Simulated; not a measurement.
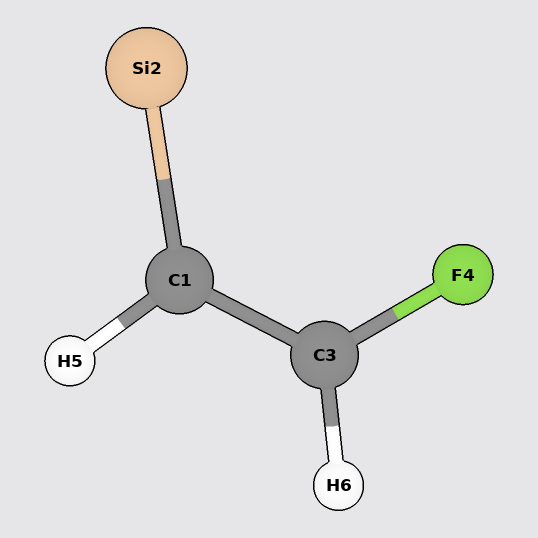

Numbered structure. State: charge +1, singlet. The computed structure is the end point of a PBE-D4/def2-SVP optimisation. No frequency run is at hand to confirm it as a minimum.

Estimate the angles Si2–C1–C3, Si2–C1–H5, C3–C1–H5, C1–C3–F4, C1–C3–H6, F4–C3–H6.

| angle | degrees |
| --- | --- |
| Si2–C1–C3 | 128.1 |
| Si2–C1–H5 | 116.9 |
| C3–C1–H5 | 115.0 |
| C1–C3–F4 | 121.4 |
| C1–C3–H6 | 125.5 |
| F4–C3–H6 | 113.1 |

Timing: a run of the calculation behind this (6 atoms in its input) took 18 s of wall time on 2 threads of Arm Neoverse V2. The host was shared, and the program was a development build.
